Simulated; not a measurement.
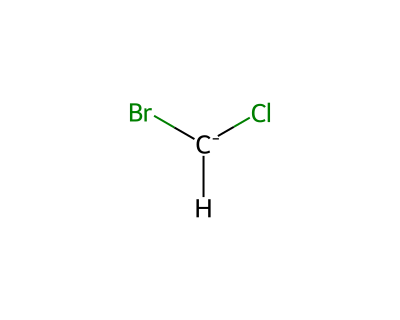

State: charge −1, singlet. Computed geometry: PBE0-D4/def2-TZVPD optimisation. No frequency run is at hand to confirm it as a minimum. Properties computed with RHF-CCSD(T), frozen core/def2-TZVPPD.

Predict the main results.

The species is CHBrCl⁻ (`Cl[CH-]Br`).
- T1 diagnostic: 0.011

Cost: the CCSD(T)/def2-TZVPPD run behind this (4 atoms in its input) took 43 s on 2 threads of Arm Neoverse V1. The host was shared, so the time is rough. The program was a development build.
